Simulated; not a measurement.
Geometry relaxation of Be

The run: geometry relaxation of Be (1 atom in the cell). Method and program: DFT, PBE, PAW with the program's default frozen-core files, scalar-relativistic, no spin polarisation.

Its volume is 0.40 times that of the source entry. It belongs to a series of runs on one base structure; here: shape and atoms relaxed at 0.4 of the volume. Figures and captions count atoms from 1; the log counts them from 0 in places.

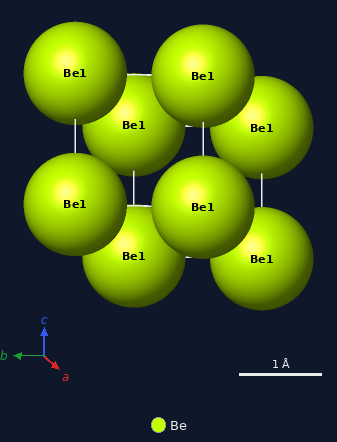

**Figure 1.** The structure as given in the input (spheres-only view of the cell of the calculation, seen at an oblique angle; atoms are numbered from 1 in the order of the input). An atom can appear more than once, as a periodic image.

The input
```yaml
crystal:
  lattice:
    - [1.5792337604, 0.0, 0.0]
    - [-0.7896168802, 1.3676565551, 0.0]
    - [0.0, 0.0, 1.8146916083]
  atoms:
    - { symbol: Be, position: [0.0, 0.0, 0.0] }
kpoints:
  mp_grid: { grid: [20, 20, 18] }
scf:
  occupations: { method: fermi_dirac, width: 0.05 }
hamiltonian:
  xc: pbe
  pseudopotentials: { kind: paw }
output:
  forces: true
  stress: true
relax:
  f_tol: 0.005
  max_steps: 30
  cell: { stress_tol: 0.75, fix: [volume] }
```

Command:
```bash
dft run input.yaml --threads 1 --pin off --max-ram 2048MiB --backend cpu --events-out ev --progress --plain --runs-dir out
```

Log
```
Engine: dft, aarch64-unknown-linux-gnu
Pseudopotentials: kind: paw
Pseudopotential: Be, paw, valence charge 2, recommended cutoff 420 eV (normal), Be.paw
Functional definition: PBE
  parameter kappa = 0.804
  parameter beta = 0.06672455060314922
  exchange = pbe_x(kappa = kappa, mu = beta*pi^2/3)
  correlation = pbe_c(beta = beta)
Crystal: 1 atoms, lattice volume = 3.919 Å³
Basis set: ecut = 420 eV, 73 PW (Γ), exchange–correlation on 24×24×30 points (8 copies of the dense FFT grid, shifted against one another)
Bands: 5, of which v1, the nominal top of the filled ones, is band 1 counted from 1 (0 counted from 0)
Symmetry: 24 space group operations
Space group: P6/mmm (ITA 191), of the structure as read, at distance tolerance 1.6e-5 Å
k-points: 440 of 7200
Non-local potential: Be, projectors of the file, l = 0: 2, l = 1: 2, l = 2: 1
PAW form: soft (Blöchl's): semilocal exchange-correlation on the pseudo side does not see the compensation charge
PAW one-centre angular grid: Be, 110 points (default); XC on 64 Gauss nodes
Initial density: superposition of atomic densities (neutral atoms: chi_scale 0, normalization atom), corrected by the library's trained network
Initial wavefunctions: pseudopotential atomic-orbital guess
Functional: x = pbe(κ = 0.804, μ = 0.2195149727645171), c = pbe(β = 0.06672455060314922)
SCF iter   1: F=—  HF=-88.876337 eV  |F-HF|=—  |Δ(HF+E_count)|=         —  Δρ=2.85e-2  dr2=1.58e-2  ethr=1.77e-3  ⟨swp⟩=3.4  Hψ=18749  notcnv=0
preconditioner: auto → none  [metal: Δε(μ)=0.148 eV  Ē_g=30.034 eV  σ=0.050 eV  W_gap=0.50  n_scr=0 (ndim 8)  ℏωp=26.5 eV  f_vac=0.000  D(μ)=0.11/eV (n_scr^D=0)]
SCF iter   2: F=—  HF=-88.872303 eV  |F-HF|=—  |Δ(HF+E_count)|=   4.03e-3  Δρ=1.27e-2  dr2=2.84e-3  ethr=7.91e-4  ⟨swp⟩=1.0  Hψ=5724  notcnv=0
SCF iter   3: F=—  HF=-88.871505 eV  |F-HF|=—  |Δ(HF+E_count)|=   7.98e-4  Δρ=6.96e-4  dr2=6.85e-6  ethr=1.42e-4  ⟨swp⟩=1.9  Hψ=3762  notcnv=0
SCF iter   4: F=—  HF=-88.871502 eV  |F-HF|=—  |Δ(HF+E_count)|=   3.00e-6  Δρ=1.75e-5  dr2=4.25e-9  ethr=3.43e-7  ⟨swp⟩=1.7  Hψ=2774  notcnv=0
iter 5 did not close the SCF: its close was put off for the readings that it lacked (scf_convergence_deferred on its scf_iter line)
SCF iter   5: F=-88.871502 eV  HF=-88.871502 eV  |F-HF|=3.42e-11  |Δ(HF+E_count)|=  3.04e-10  Δρ=2.26e-6  dr2=6.55e-11  ethr=2.12e-10  ⟨swp⟩=1.5  Hψ=2717  notcnv=0
SCF iter   6: F=-88.871502 eV  HF=-88.871502 eV  |F-HF|=1.71e-13  |Δ(HF+E_count)|=  3.78e-11  Δρ=1.25e-7  dr2=2.00e-13  ethr=3.28e-12  ⟨swp⟩=1.0  Hψ=5643  notcnv=0
SCF 1 converged in 6 iterations: F = -88.871502 eV  dr2 = 2.00e-13
  greatest PAW one-centre occupation: 0.653 electrons in one spin orbital (limit 2), on the Be atom at site 0 (counted from 0), in its partial waves of l = 1
relax step   1: F+E_penalty+E_count = -88.87150234 eV  Δ(F+E_penalty+E_count) = +0.000e0 eV  max|allowed force component| = 0.000e0 eV/Å  Δτ_max = 0.0000 Å  P = +356.835 GPa  Ω = 3.919 Å³  fix = [volume]  reactions: volume +356.835 GPa  (6 SCF iters, dr2 threshold 1.00e-7 eV, accepted)
Basis set: ecut = 420 eV, 71 PW (Γ), exchange–correlation on 24×24×30 points (8 copies of the dense FFT grid, shifted against one another)
Initial density: handed on by an earlier stage of this run
Initial wavefunctions: those handed on with the density
iter 1 solved again at ethr=9.60e-4 eV; its pass at ethr=3.10e-3 eV (dr2=1.92e-2 eV) is discarded
SCF iter   1: F=—  HF=-89.209315 eV  |F-HF|=—  |Δ(HF+E_count)|=         —  Δρ=2.77e-2  dr2=1.91e-2  ethr=9.60e-4  ⟨swp⟩=1.0  Hψ=23409  notcnv=0
preconditioner: auto → none  [metal: Δε(μ)=0.007 eV  Ē_g=30.074 eV  σ=0.050 eV  W_gap=0.04  n_scr=0 (ndim 8)  ℏωp=26.5 eV  f_vac=0.000  D(μ)=0.23/eV (n_scr^D=0)]
SCF iter   2: F=—  HF=-89.203764 eV  |F-HF|=—  |Δ(HF+E_count)|=   5.55e-3  Δρ=1.13e-2  dr2=3.16e-3  ethr=9.56e-4  ⟨swp⟩=1.0  Hψ=2200  notcnv=0
SCF iter   3: F=—  HF=-89.202669 eV  |F-HF|=—  |Δ(HF+E_count)|=   1.09e-3  Δρ=2.18e-4  dr2=7.77e-7  ethr=1.58e-4  ⟨swp⟩=1.1  Hψ=2245  notcnv=0
SCF iter   4: F=—  HF=-89.202662 eV  |F-HF|=—  |Δ(HF+E_count)|=   6.96e-6  Δρ=3.74e-5  dr2=2.16e-8  ethr=5.00e-9  ⟨swp⟩=3.8  Hψ=4446  notcnv=0
SCF iter   5: F=-89.202662 eV  HF=-89.202662 eV  |F-HF|=1.59e-11  |Δ(HF+E_count)|=   2.36e-9  Δρ=2.32e-6  dr2=6.58e-11  ethr=1.08e-9  ⟨swp⟩=1.9  Hψ=5730  notcnv=0
SCF 2 converged in 5 iterations: F = -89.202662 eV  dr2 = 6.58e-11
  greatest PAW one-centre occupation: 0.615 electrons in one spin orbital (limit 2), on the Be atom at site 0 (counted from 0), in its partial waves of l = 0
relax step   2: F+E_penalty+E_count = -89.20266216 eV  Δ(F+E_penalty+E_count) = -3.312e-1 eV  max|allowed force component| = 0.000e0 eV/Å  Δτ_max = 0.0000 Å  P = +333.912 GPa  Ω = 3.919 Å³  energy of the carried Pulay correction = +4.929e-5 eV  fix = [volume]  reactions: volume +333.912 GPa  (5 SCF iters, dr2 threshold 1.00e-7 eV, accepted)
iter 1 solved again at ethr=8.88e-4 eV; its pass at ethr=3.10e-3 eV (dr2=1.78e-2 eV) is discarded
SCF iter   1: F=—  HF=-89.384292 eV  |F-HF|=—  |Δ(HF+E_count)|=         —  Δρ=2.78e-2  dr2=1.77e-2  ethr=8.88e-4  ⟨swp⟩=1.0  Hψ=23303  notcnv=0
preconditioner: auto → none  [metal: Δε(μ)=0.059 eV  Ē_g=30.112 eV  σ=0.050 eV  W_gap=0.28  n_scr=0 (ndim 8)  ℏωp=26.5 eV  f_vac=0.000  D(μ)=0.23/eV (n_scr^D=0)]
SCF iter   2: F=—  HF=-89.379725 eV  |F-HF|=—  |Δ(HF+E_count)|=   4.57e-3  Δρ=1.17e-2  dr2=3.15e-3  ethr=8.86e-4  ⟨swp⟩=1.0  Hψ=2200  notcnv=0
SCF iter   3: F=—  HF=-89.378724 eV  |F-HF|=—  |Δ(HF+E_count)|=   1.00e-3  Δρ=1.99e-4  dr2=6.31e-7  ethr=1.57e-4  ⟨swp⟩=1.0  Hψ=2200  notcnv=0
SCF iter   4: F=—  HF=-89.378705 eV  |F-HF|=—  |Δ(HF+E_count)|=   1.83e-5  Δρ=2.18e-5  dr2=5.51e-9  ethr=5.00e-9  ⟨swp⟩=3.8  Hψ=4456  notcnv=0
SCF iter   5: F=-89.378705 eV  HF=-89.378705 eV  |F-HF|=6.76e-12  |Δ(HF+E_count)|=  3.02e-10  Δρ=1.88e-6  dr2=6.13e-11  ethr=2.76e-10  ⟨swp⟩=1.9  Hψ=5707  notcnv=0
SCF 3 converged in 5 iterations: F = -89.378705 eV  dr2 = 6.13e-11
  greatest PAW one-centre occupation: 0.589 electrons in one spin orbital (limit 2), on the Be atom at site 0 (counted from 0), in its partial waves of l = 0
relax step   3: F+E_penalty+E_count = -89.37870536 eV  Δ(F+E_penalty+E_count) = -1.760e-1 eV  max|allowed force component| = 0.000e0 eV/Å  Δτ_max = 0.0000 Å  P = +312.717 GPa  Ω = 3.919 Å³  energy of the carried Pulay correction = +9.754e-5 eV  fix = [volume]  reactions: volume +312.717 GPa  (5 SCF iters, dr2 threshold 1.00e-7 eV, accepted)
iter 1 solved again at ethr=4.88e-4 eV; its pass at ethr=3.10e-3 eV (dr2=9.77e-3 eV) is discarded
SCF iter   1: F=—  HF=-89.415544 eV  |F-HF|=—  |Δ(HF+E_count)|=         —  Δρ=2.12e-2  dr2=9.78e-3  ethr=4.88e-4  ⟨swp⟩=1.0  Hψ=22759  notcnv=0
preconditioner: auto → none  [metal: Δε(μ)=0.003 eV  Ē_g=30.097 eV  σ=0.050 eV  W_gap=0.02  n_scr=0 (ndim 8)  ℏωp=26.5 eV  f_vac=0.000  D(μ)=0.20/eV (n_scr^D=0)]
SCF iter   2: F=—  HF=-89.413304 eV  |F-HF|=—  |Δ(HF+E_count)|=   2.24e-3  Δρ=9.06e-3  dr2=1.79e-3  ethr=4.88e-4  ⟨swp⟩=1.0  Hψ=2200  notcnv=0
SCF iter   3: F=—  HF=-89.412799 eV  |F-HF|=—  |Δ(HF+E_count)|=   5.04e-4  Δρ=6.05e-5  dr2=5.62e-8  ethr=8.95e-5  ⟨swp⟩=1.0  Hψ=2200  notcnv=0
SCF iter   4: F=—  HF=-89.412772 eV  |F-HF|=—  |Δ(HF+E_count)|=   2.74e-5  Δρ=1.13e-5  dr2=1.27e-9  ethr=2.81e-9  ⟨swp⟩=3.8  Hψ=4389  notcnv=0
SCF iter   5: F=-89.412772 eV  HF=-89.412772 eV  |F-HF|=5.00e-12  |Δ(HF+E_count)|=  7.93e-10  Δρ=1.14e-6  dr2=1.54e-11  ethr=6.34e-11  ⟨swp⟩=1.3  Hψ=5423  notcnv=0
SCF 4 converged in 5 iterations: F = -89.412772 eV  dr2 = 1.54e-11
  greatest PAW one-centre occupation: 0.576 electrons in one spin orbital (limit 2), on the Be atom at site 0 (counted from 0), in its partial waves of l = 0
relax step   4: F+E_penalty+E_count = -89.41277163 eV  Δ(F+E_penalty+E_count) = -3.407e-2 eV  max|allowed force component| = 0.000e0 eV/Å  Δτ_max = 0.0000 Å  P = +303.759 GPa  Ω = 3.919 Å³  energy of the carried Pulay correction = +1.302e-4 eV  fix = [volume]  reactions: volume +303.759 GPa  (5 SCF iters, dr2 threshold 1.00e-7 eV, accepted)
Basis set: ecut = 420 eV, 71 PW (Γ), exchange–correlation on 24×24×24 points (8 copies of the dense FFT grid, shifted against one another)
Initial wavefunctions: pseudopotential atomic-orbital guess (no wavefunctions were taken with the density)
iter 1 solved again at ethr=1.42e-8 eV; its pass at ethr=3.10e-3 eV (dr2=2.85e-7 eV) is discarded
SCF iter   1: F=—  HF=-89.413159 eV  |F-HF|=—  |Δ(HF+E_count)|=         —  Δρ=2.60e-4  dr2=2.74e-7  ethr=1.42e-8  ⟨swp⟩=2.5  Hψ=25391  notcnv=0
preconditioner: auto → none  [metal: Δε(μ)=0.016 eV  Ē_g=30.088 eV  σ=0.050 eV  W_gap=0.08  n_scr=0 (ndim 8)  ℏωp=26.5 eV  f_vac=0.000  D(μ)=0.20/eV (n_scr^D=0)]
SCF iter   2: F=—  HF=-89.413125 eV  |F-HF|=—  |Δ(HF+E_count)|=   3.44e-5  Δρ=1.32e-4  dr2=7.23e-8  ethr=1.37e-8  ⟨swp⟩=1.0  Hψ=2202  notcnv=0
SCF iter   3: F=-89.413125 eV  HF=-89.413125 eV  |F-HF|=1.30e-11  |Δ(HF+E_count)|=   2.29e-7  Δρ=2.13e-6  dr2=8.18e-11  ethr=1.12e-10  ⟨swp⟩=2.2  Hψ=6210  notcnv=0
SCF 5 converged in 3 iterations: F = -89.413125 eV  dr2 = 8.18e-11
relax step   5: F+E_penalty+E_count = -89.41312481 eV  Δ(F+E_penalty+E_count) = -3.532e-4 eV  max|allowed force component| = 0.000e0 eV/Å  Δτ_max = 0.0000 Å  P = +303.860 GPa  Ω = 3.919 Å³  fix = [volume]  reactions: volume +303.860 GPa  stress off target by 3.85e-1 GPa on what of the cell is left free  SCF on the basis re-selected at this cell (its energy is not comparable with the rows above)  (3 SCF iters)
```

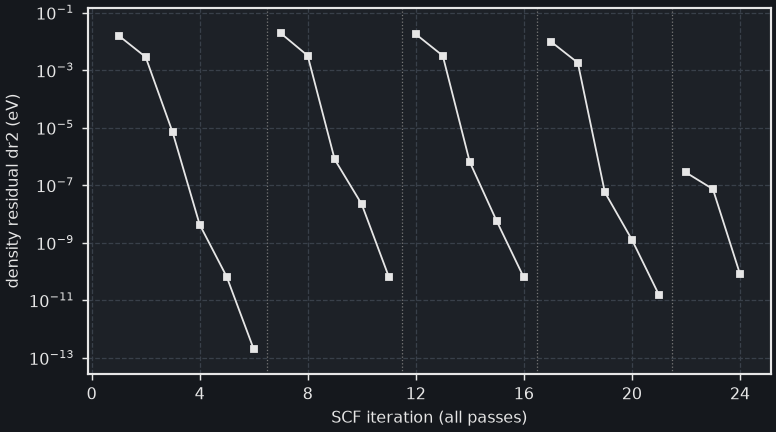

**Figure 2.** Convergence of the self-consistent field: density residual dr2 against the SCF iteration. The dotted lines part the SCF passes of the relaxation: geometry steps, rejected trials and re-solves on a re-selected basis. The 5 passes take 3 to 6 iterations each, 24 in all.

```
basis re-selected at this cell: Δ(F+E_penalty+E_count) = -3.532e-4 eV, ΔP = +0.102 GPa vs the last step (what re-selecting the basis moved, of the pressure what is left beyond the Pulay correction that the steps carried, after the strain that the cell walked since its last selection, with what the two solves' SCF thresholds leave and, on support functions, any second-order correction that the steps lacked; it is no measure of the basis error at this ecutwfc). The dense FFT grid was sized anew with the basis: this SCF ran on 12×12×12 points, the steps before it on 12×12×15, so part of this shift can come from that change (see relax.cell in the input reference). This SCF's stress stands 3.85e-1 GPa from its target on what of the cell is left free (relax.cell.stress_tol is 7.50e-1 GPa) and its largest allowed force component is 0.00e0 eV/Å (relax.f_tol is 5.00e-3 eV/Å): within both
SCF converged after 3 iterations
Free energy (F): -89.413125 eV
Harris-Foulkes:  -89.413125 eV  (|F-HF|=1.30e-11)
Internal energy: -89.411574 eV  (E = F + TS)
E sigma→0 (E₀):  -89.412349 eV
Entropy (-TS):   -0.001551 eV (-1.551 meV/atom)
Fermi energy:    18.524329 eV
--- Per-component energies (eV) ---
  E_band       = 19.159189
  E_kinetic    = 33.812015
  E_local      = 5.721140  (includes V_loc(G=0)·N_el)
  E_nonlocal   = 7.383659
  E_hartree    = 0.094678
  E_xc         = -23.566559
  E_vxc        = -25.599490  (∫ρ·V_xc dr)
  E_paw        = -60.605112  (= ΣΔE_a)
  E_vpaw       = -2.347490  (= ΣTr[D̂ρ^β])
  E_aug_tail   = -0.000001  (compensation charges beyond the density's cutoff)
  E_ewald      = -52.251393
  E_smearing   = -0.001551  (= −TS)
  E_closure    = 0.000000  (closes the sum)
  Σ components = -89.413125   (vs F -89.413125, Δ=0.00e0)
--- Forces (eV/Å), atoms counted from 1 ---
  atom   1  Be     0.00000000    -0.00000000     0.00000000
  max |Σ_I F_I| component: 5.14e-34 eV/Å
--- Stress (GPa, compression-positive) ---
      303.668014      -0.000000       0.000000
       -0.000000     303.668014       0.000000
        0.000000       0.000000     304.245058
  P = ⅓ Tr σ = 303.8604 GPa (3038.604 kbar)
--- Relaxed structure (4 steps of the walk, 4 accepted, 1 SCFs on fresh bases) ---
  F+E_penalty+E_count = -89.41312481 eV   max|allowed force component| = 0.000e0 eV/Å   (the final SCF, on the basis selected at the relaxed cell)
  cell:  # Å, volume = 3.9195 Å³
    - [1.6897228717231831, -2.572074485231745e-34, 0.0]
    - [-0.8448614358615916, 1.463342932267871, 0.0]
    - [0.0, 0.0, 1.5851293412399952]
  atoms:
    - { symbol: Be, position: [0.0, 0.0, 0.0] }
```

Trajectory as extended XYZ (Å, eV, eV/Å), 5 frames, from step=1 to step=5
```
1
Lattice="1.5792 0.0000 0.0000 -0.7896 1.3677 0.0000 0.0000 0.0000 1.8147" Properties=species:S:1:pos:R:3:forces:R:3 step=1 energy=-88.87150 pressure_GPa=356.83
Be    0.0000    0.0000    0.0000    0.0000   0.0000   0.0000
1
Lattice="1.6187 0.0000 0.0000 -0.8093 1.4018 0.0000 0.0000 0.0000 1.7273" Properties=species:S:1:pos:R:3:forces:R:3 step=2 energy=-89.20266 pressure_GPa=333.91
Be    0.0000    0.0000    0.0000    0.0000   0.0000   0.0000
1
Lattice="1.6601 0.0000 0.0000 -0.8300 1.4377 0.0000 0.0000 0.0000 1.6422" Properties=species:S:1:pos:R:3:forces:R:3 step=3 energy=-89.37870 pressure_GPa=312.72
Be    0.0000    0.0000    0.0000    0.0000   0.0000   0.0000
1
Lattice="1.6897 0.0000 0.0000 -0.8449 1.4633 0.0000 0.0000 0.0000 1.5851" Properties=species:S:1:pos:R:3:forces:R:3 step=4 energy=-89.41277 pressure_GPa=303.76
Be    0.0000    0.0000    0.0000    0.0000   0.0000   0.0000
1
Lattice="1.6897 0.0000 0.0000 -0.8449 1.4633 0.0000 0.0000 0.0000 1.5851" Properties=species:S:1:pos:R:3:forces:R:3 step=5 energy=-89.41312 pressure_GPa=303.86
Be    0.0000    0.0000    0.0000    0.0000   0.0000   0.0000
```

Key numbers

| quantity | value |
| --- | --- |
| outcome | converged |
| space group (tolerance 0.01 Å) | P6/mmm (191) |
| electrons treated | 2 |
| free energy | −89.4131 eV |
| Fermi energy | 18.524 eV |
| pressure | 303.86 GPa |
| final volume | 3.92 Å³ |
| largest force (length of the vector) at the end | under 0.001 eV/Å |
| final cell | a = 1.690 Å, b = 1.690 Å, c = 1.585 Å, α = 90.00°, β = 90.00°, γ = 120.00° |
| hardware | 1 thread of Arm Neoverse V1, 112 GiB of memory available, shared host |
| wall time | 6.5 s |
| peak memory | 0.26 GiB |

Notes

The cell is under a pressure of 304 GPa at this level, so it is not at its equilibrium volume.
